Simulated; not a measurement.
**KSi2: geometry relaxation (part 1 of 2)**

System: KSi2 (P6/mmm, 3 atoms in the cell).
Method: DFT PBE, scalar-relativistic, plane waves, PAW, no spin polarisation.

The structure was made by a generator, so it may or may not be a known phase. Figures and captions count atoms from 1; the log counts them from 0 in places.

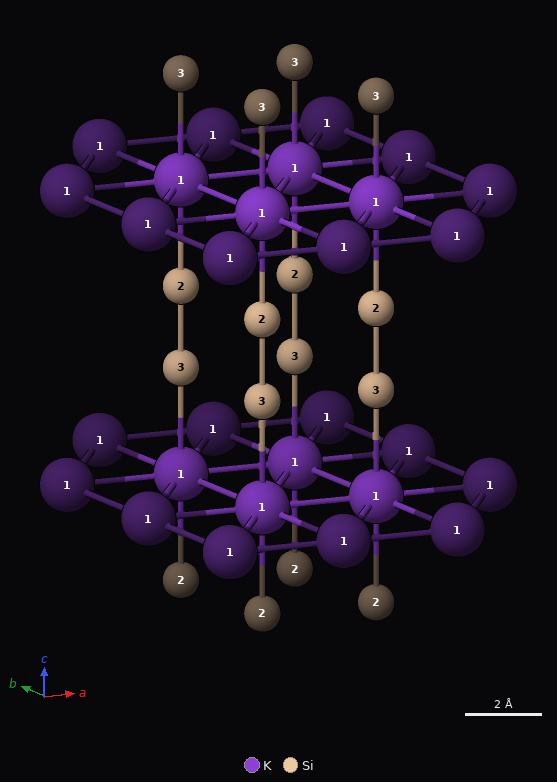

The input geometry (ball-and-stick view of the cell of the calculation, seen at an oblique angle; neighbours outside the cell are drawn fainter; atoms are numbered from 1 in the order of the input). An atom can appear more than once, as a periodic image.

**Input**
```yaml
crystal:
  lattice:
    - [3.1215461983, 0.0, 0.0]
    - [-1.5607730992, 2.7033383068, 0.0]
    - [0.0, 0.0, 8.5345861159]
  atoms:
    - { symbol: K, position: [0.0, 0.0, 0.0] }
    - { symbol: Si, position: [0.0, 0.0, 0.638866952] }
    - { symbol: Si, position: [0.0, 0.0, 0.361133048] }
basis:
  ecutwfc: 420
kpoints:
  mp_grid: { grid: [18, 18, 6] }
hamiltonian:
  xc: pbe
scf:
  occupations: { method: gaussian, width: 0.1 }
output:
  forces: true
  stress: true
  eigenvalues: true
  write_density: true
  write_potential: true
  elf: true
  volumetric_format: npy
relax:
  adjacent_minimum: "off"
  f_tol: 0.01
  max_steps: 80
  cell: { stress_tol: 0.05 }
```

Machine: 1 thread of Intel Xeon @ 2.50GHz (Skylake/Cascade Lake), 12 GiB of memory available, shared host.

Run as:
```bash
dft run input.yaml --threads 1 --pin off --max-ram 2560MiB --backend cpu --events-out ev --progress --plain --runs-dir out
```

**Output**
```
Engine: dft, x86_64-unknown-linux-gnu
Pseudopotentials: kind: paw
Pseudopotential: K, paw, valence charge 9, recommended cutoff 420 eV (normal), K.paw
Pseudopotential: Si, paw, valence charge 4, recommended cutoff 420 eV (normal), Si.paw
Functional definition: PBE
  parameter kappa = 0.804
  parameter beta = 0.06672455060314922
  exchange = pbe_x(kappa = kappa, mu = beta*pi^2/3)
  correlation = pbe_c(beta = beta)
Crystal: 3 atoms, lattice volume = 72.020 Å³
Basis set: ecut = 420 eV, 1385 PW (Γ), exchange–correlation on 48×48×120 points (8 copies of the dense FFT grid, shifted against one another)
Bands: 13, of which v1, the nominal top of the filled ones, is band 9 counted from 1 (8 counted from 0)
Symmetry: 24 space group operations
Space group: P6/mmm (ITA 191), of the structure as read, at distance tolerance 4.2e-5 Å
k-points: 148 of 1944
Non-local potential: K, projectors of the file, l = 0: 3, l = 1: 2, l = 2: 2
Non-local potential: Si, projectors of the file, l = 0: 2, l = 1: 2, l = 2: 2
PAW form: soft (Blöchl's): semilocal exchange-correlation on the pseudo side does not see the compensation charge
PAW one-centre angular grid: K, 110 points (default); XC on 64 Gauss nodes
PAW one-centre angular grid: Si, 110 points (default); XC on 64 Gauss nodes
Initial density: superposition of atomic densities (neutral atoms: chi_scale 0, normalization atom), corrected by the library's trained network
Initial wavefunctions: pseudopotential atomic-orbital guess
Functional: x = pbe(κ = 0.804, μ = 0.2195149727645171), c = pbe(β = 0.06672455060314922)
SCF iter   1: F=—  HF=-2806.845458 eV  |F-HF|=—  |Δ(HF+E_count)|=         —  Δρ=3.93e-3  dr2=3.82e-2  ethr=1.77e-3  ⟨swp⟩=6.8  Hψ=12621  notcnv=0
preconditioner: auto → none  [metal: Δε(μ)=0.020 eV  Ē_g=6.395 eV  σ=0.100 eV  W_gap=0.11  n_scr=4 (ndim 8)  ℏωp=13.1 eV  f_vac=0.000  D(μ)=1.66/eV (n_scr^D=4)  sad-step TF]
SCF iter   2: F=—  HF=-2806.840298 eV  |F-HF|=—  |Δ(HF+E_count)|=   5.16e-3  Δρ=2.52e-3  dr2=1.72e-2  ethr=2.25e-4  ⟨swp⟩=1.0  Hψ=3109  notcnv=0  defer=2
SCF iter   3: F=—  HF=-2806.836629 eV  |F-HF|=—  |Δ(HF+E_count)|=   3.67e-3  Δρ=7.48e-4  dr2=5.20e-4  ethr=1.01e-4  ⟨swp⟩=2.9  Hψ=3301  notcnv=0  defer=2
SCF iter   4: F=—  HF=-2806.836612 eV  |F-HF|=—  |Δ(HF+E_count)|=   1.67e-5  Δρ=2.83e-4  dr2=4.92e-4  ethr=3.06e-6  ⟨swp⟩=2.0  Hψ=3075  notcnv=0  defer=2
SCF iter   5: F=—  HF=-2806.836575 eV  |F-HF|=—  |Δ(HF+E_count)|=   3.78e-5  Δρ=1.50e-4  dr2=2.02e-4  ethr=2.89e-6  ⟨swp⟩=2.0  Hψ=2278  notcnv=0  defer=3
SCF iter   6: F=—  HF=-2806.836549 eV  |F-HF|=—  |Δ(HF+E_count)|=   2.56e-5  Δρ=5.56e-5  dr2=2.62e-5  ethr=1.19e-6  ⟨swp⟩=1.1  Hψ=1899  notcnv=0  defer=3
SCF iter   7: F=—  HF=-2806.836585 eV  |F-HF|=—  |Δ(HF+E_count)|=   3.63e-5  Δρ=1.00e-5  dr2=7.82e-7  ethr=1.54e-7  ⟨swp⟩=1.6  Hψ=2102  notcnv=0  defer=35
SCF iter   8: F=-2806.836585 eV  HF=-2806.836585 eV  |F-HF|=3.80e-9  |Δ(HF+E_count)|=   6.42e-8  Δρ=1.29e-6  dr2=5.10e-9  ethr=5.88e-10  ⟨swp⟩=8.2  Hψ=11923  notcnv=0
the search or the solves at the SCF's close seem to have found levels that the self-consistency loop had missed (the run counts 1). By its estimate they hold under 1e-12 electrons; where the run keeps them, the occupations were computed again with them
SCF 1 converged in 8 iterations: F = -2806.836585 eV  dr2 = 5.10e-9
  greatest PAW one-centre occupation: 0.988 electrons in one spin orbital (limit 2), on the K atom at site 0 (counted from 0), in its partial waves of l = 0
relax step   1: F+E_penalty+E_count = -2806.83658541 eV  Δ(F+E_penalty+E_count) = +0.000e0 eV  max|allowed force component| = 1.741e-2 eV/Å  Δτ_max = 0.0000 Å  P = -0.497 GPa  Ω = 72.020 Å³  (8 SCF iters, dr2 threshold 1.00e-7 eV, accepted)
Crystal: 3 atoms, lattice volume = 70.942 Å³
Initial density: handed on by an earlier stage of this run
Initial wavefunctions: those handed on with the density
iter 1 solved again at ethr=1.06e-5 eV; its pass at ethr=3.10e-3 eV (dr2=1.80e-3 eV) is discarded
SCF iter   1: F=—  HF=-2806.838770 eV  |F-HF|=—  |Δ(HF+E_count)|=         —  Δρ=5.75e-4  dr2=1.82e-3  ethr=1.06e-5  ⟨swp⟩=2.0  Hψ=13731  notcnv=0
preconditioner: auto → none  [metal: Δε(μ)=0.037 eV  Ē_g=6.342 eV  σ=0.100 eV  W_gap=0.21  n_scr=4 (ndim 8)  ℏωp=13.2 eV  f_vac=0.000  D(μ)=1.59/eV (n_scr^D=4)]
SCF iter   2: F=—  HF=-2806.838853 eV  |F-HF|=—  |Δ(HF+E_count)|=   8.37e-5  Δρ=5.53e-4  dr2=2.54e-3  ethr=1.06e-5  ⟨swp⟩=2.0  Hψ=2403  notcnv=0
SCF iter   3: F=—  HF=-2806.838487 eV  |F-HF|=—  |Δ(HF+E_count)|=   3.67e-4  Δρ=1.67e-4  dr2=2.54e-5  ethr=1.06e-5  ⟨swp⟩=1.9  Hψ=2280  notcnv=0
SCF iter   4: F=—  HF=-2806.838525 eV  |F-HF|=—  |Δ(HF+E_count)|=   3.82e-5  Δρ=2.57e-5  dr2=4.86e-7  ethr=1.49e-7  ⟨swp⟩=2.5  Hψ=3027  notcnv=0
iter 5 did not close the SCF: its close was put off for the readings that it lacked (scf_convergence_deferred on its scf_iter line)
SCF iter   5: F=-2806.838525 eV  HF=-2806.838525 eV  |F-HF|=1.93e-8  |Δ(HF+E_count)|=   1.14e-7  Δρ=7.76e-6  dr2=2.48e-8  ethr=2.86e-9  ⟨swp⟩=2.4  Hψ=3159  notcnv=0
SCF iter   6: F=-2806.838525 eV  HF=-2806.838525 eV  |F-HF|=6.09e-11  |Δ(HF+E_count)|=   2.41e-8  Δρ=9.86e-7  dr2=1.16e-9  ethr=1.46e-10  ⟨swp⟩=5.1  Hψ=10052  notcnv=0
the search or the solves at the SCF's close seem to have found levels that the self-consistency loop had missed (the run counts 1). By its estimate they hold under 1e-12 electrons; where the run keeps them, the occupations were computed again with them
SCF 2 converged in 6 iterations: F = -2806.838525 eV  dr2 = 1.16e-9
relax step   2: F+E_penalty+E_count = -2806.83852491 eV  Δ(F+E_penalty+E_count) = -1.939e-3 eV  max|allowed force component| = 2.433e-2 eV/Å  Δτ_max = 0.0053 Å  P = -0.086 GPa  Ω = 70.942 Å³  energy of the carried Pulay correction = +7.422e-5 eV  (6 SCF iters, dr2 threshold 3.00e-7 eV, accepted)
Crystal: 3 atoms, lattice volume = 70.664 Å³
iter 1 solved again at ethr=9.12e-7 eV; its pass at ethr=3.10e-3 eV (dr2=1.55e-4 eV) is discarded
SCF iter   1: F=—  HF=-2806.838630 eV  |F-HF|=—  |Δ(HF+E_count)|=         —  Δρ=1.61e-4  dr2=1.67e-4  ethr=9.12e-7  ⟨swp⟩=2.6  Hψ=13727  notcnv=0
preconditioner: auto → none  [metal: Δε(μ)=0.028 eV  Ē_g=6.355 eV  σ=0.100 eV  W_gap=0.16  n_scr=4 (ndim 8)  ℏωp=13.3 eV  f_vac=0.000  D(μ)=1.58/eV (n_scr^D=4)]
SCF iter   2: F=—  HF=-2806.838633 eV  |F-HF|=—  |Δ(HF+E_count)|=   3.34e-6  Δρ=1.63e-4  dr2=2.02e-4  ethr=9.12e-7  ⟨swp⟩=2.0  Hψ=2351  notcnv=0
SCF iter   3: F=—  HF=-2806.838604 eV  |F-HF|=—  |Δ(HF+E_count)|=   2.91e-5  Δρ=4.84e-5  dr2=2.38e-6  ethr=9.12e-7  ⟨swp⟩=1.9  Hψ=2281  notcnv=0
SCF iter   4: F=—  HF=-2806.838642 eV  |F-HF|=—  |Δ(HF+E_count)|=   3.82e-5  Δρ=1.24e-5  dr2=1.24e-7  ethr=1.40e-8  ⟨swp⟩=2.4  Hψ=3113  notcnv=0
iter 5 did not close the SCF: its close was put off for the readings that it lacked (scf_convergence_deferred on its scf_iter line)
SCF iter   5: F=-2806.838642 eV  HF=-2806.838642 eV  |F-HF|=8.13e-10  |Δ(HF+E_count)|=   3.82e-9  Δρ=3.27e-6  dr2=3.97e-9  ethr=7.31e-10  ⟨swp⟩=2.0  Hψ=2359  notcnv=0
SCF iter   6: F=-2806.838642 eV  HF=-2806.838642 eV  |F-HF|=1.36e-11  |Δ(HF+E_count)|=   1.39e-9  Δρ=5.27e-7  dr2=1.17e-10  ethr=2.33e-11  ⟨swp⟩=4.3  Hψ=9133  notcnv=0
the search or the solves at the SCF's close seem to have found levels that the self-consistency loop had missed (the run counts 1). By its estimate they hold under 1e-12 electrons; where the run keeps them, the occupations were computed again with them
SCF 3 converged in 6 iterations: F = -2806.838642 eV  dr2 = 1.17e-10
relax step   3: F+E_penalty+E_count = -2806.83864237 eV  Δ(F+E_penalty+E_count) = -1.175e-4 eV  max|allowed force component| = 1.219e-2 eV/Å  Δτ_max = 0.0021 Å  P = +0.025 GPa  Ω = 70.664 Å³  energy of the carried Pulay correction = +9.353e-5 eV  (6 SCF iters, dr2 threshold 3.70e-8 eV, accepted)
Crystal: 3 atoms, lattice volume = 70.721 Å³
iter 1 solved again at ethr=4.45e-8 eV; its pass at ethr=3.10e-3 eV (dr2=7.57e-6 eV) is discarded
SCF iter   1: F=—  HF=-2806.838621 eV  |F-HF|=—  |Δ(HF+E_count)|=         —  Δρ=4.59e-5  dr2=8.52e-6  ethr=4.45e-8  ⟨swp⟩=2.1  Hψ=13671  notcnv=0
preconditioner: auto → none  [metal: Δε(μ)=0.025 eV  Ē_g=6.360 eV  σ=0.100 eV  W_gap=0.14  n_scr=4 (ndim 8)  ℏωp=13.2 eV  f_vac=0.000  D(μ)=1.58/eV (n_scr^D=4)]
SCF iter   2: F=—  HF=-2806.838660 eV  |F-HF|=—  |Δ(HF+E_count)|=   3.93e-5  Δρ=3.58e-5  dr2=8.20e-6  ethr=4.45e-8  ⟨swp⟩=2.0  Hψ=2337  notcnv=0
SCF iter   3: F=—  HF=-2806.838659 eV  |F-HF|=—  |Δ(HF+E_count)|=   1.14e-6  Δρ=1.44e-5  dr2=3.81e-7  ethr=4.45e-8  ⟨swp⟩=1.9  Hψ=2285  notcnv=0
SCF iter   4: F=—  HF=-2806.838659 eV  |F-HF|=—  |Δ(HF+E_count)|=   7.02e-8  Δρ=4.57e-6  dr2=1.28e-8  ethr=2.24e-9  ⟨swp⟩=2.4  Hψ=2946  notcnv=0
iter 5 did not close the SCF: its close was put off for the readings that it lacked (scf_convergence_deferred on its scf_iter line)
SCF iter   5: F=-2806.838659 eV  HF=-2806.838659 eV  |F-HF|=9.55e-11  |Δ(HF+E_count)|=  3.35e-10  Δρ=1.13e-6  dr2=5.44e-10  ethr=7.56e-11  ⟨swp⟩=2.1  Hψ=3059  notcnv=0
SCF iter   6: F=-2806.838659 eV  HF=-2806.838659 eV  |F-HF|=9.09e-13  |Δ(HF+E_count)|=  1.67e-10  Δρ=1.80e-7  dr2=1.59e-11  ethr=3.20e-12  ⟨swp⟩=4.0  Hψ=8864  notcnv=0
SCF 4 converged in 6 iterations: F = -2806.838659 eV  dr2 = 1.59e-11
relax step   4: F+E_penalty+E_count = -2806.83865903 eV  Δ(F+E_penalty+E_count) = -1.666e-5 eV  max|allowed force component| = 1.349e-4 eV/Å  Δτ_max = 0.0008 Å  P = +0.000 GPa  Ω = 70.721 Å³  energy of the carried Pulay correction = +8.955e-5 eV  (6 SCF iters, accepted)
Initial wavefunctions: pseudopotential atomic-orbital guess (no wavefunctions were taken with the density)
iter 1 solved again at ethr=2.45e-6 eV; its pass at ethr=3.10e-3 eV (dr2=4.16e-4 eV) is discarded
SCF iter   1: F=—  HF=-2806.838539 eV  |F-HF|=—  |Δ(HF+E_count)|=         —  Δρ=9.02e-6  dr2=7.48e-9  ethr=2.45e-6  ⟨swp⟩=2.3  Hψ=17308  notcnv=0
eigensolver tolerance schedule: the retry pair's looser diagonalisation over-reported the residual by 55696.29 of it (diagonalisation noise at an unbounded share of the residual, at the tolerance the schedule requests for it); recorded, not acted on — ethr = c·dr2/N_el stays at c = 1.0e-1
preconditioner: auto → none  [metal: Δε(μ)=0.026 eV  Ē_g=6.359 eV  σ=0.100 eV  W_gap=0.14  n_scr=4 (ndim 8)  ℏωp=13.2 eV  f_vac=0.000  D(μ)=1.58/eV (n_scr^D=4)]
SCF iter   2: F=—  HF=-2806.838579 eV  |F-HF|=—  |Δ(HF+E_count)|=   4.00e-5  Δρ=4.66e-6  dr2=2.27e-9  ethr=4.40e-11  ⟨swp⟩=3.1  Hψ=4263  notcnv=0
SCF iter   3: F=—  HF=-2806.838579 eV  |F-HF|=—  |Δ(HF+E_count)|=   1.37e-8  Δρ=2.00e-6  dr2=1.15e-9  ethr=1.34e-11  ⟨swp⟩=2.1  Hψ=2552  notcnv=0
SCF iter   4: F=—  HF=-2806.838579 eV  |F-HF|=—  |Δ(HF+E_count)|=   3.14e-9  Δρ=6.32e-7  dr2=1.51e-9  ethr=6.76e-12  ⟨swp⟩=2.1  Hψ=2455  notcnv=0
SCF iter   5: F=—  HF=-2806.838579 eV  |F-HF|=—  |Δ(HF+E_count)|=  7.28e-12  Δρ=2.82e-7  dr2=2.70e-10  ethr=6.76e-12  ⟨swp⟩=1.1  Hψ=1955  notcnv=0
SCF iter   6: F=-2806.838579 eV  HF=-2806.838579 eV  |F-HF|=1.36e-11  |Δ(HF+E_count)|=  9.09e-13  Δρ=8.43e-8  dr2=1.82e-11  ethr=1.00e-12  ⟨swp⟩=4.4  Hψ=8036  notcnv=0
SCF 5 converged in 6 iterations: F = -2806.838579 eV  dr2 = 1.82e-11
relax step   5: F+E_penalty+E_count = -2806.83857887 eV  Δ(F+E_penalty+E_count) = +8.016e-5 eV  max|allowed force component| = 1.865e-4 eV/Å  Δτ_max = 0.0000 Å  P = -0.001 GPa  Ω = 70.721 Å³  stress off target by 2.64e-3 GPa  SCF on the basis re-selected at this cell (its energy is not comparable with the rows above)  (6 SCF iters)
```

Timing: the PBE cell relaxation behind this (3 atoms in its input) needed 46 s on one thread of Intel Xeon Platinum 8259CL (Skylake/Cascade Lake). The machine was shared with other jobs. The program was a development build.
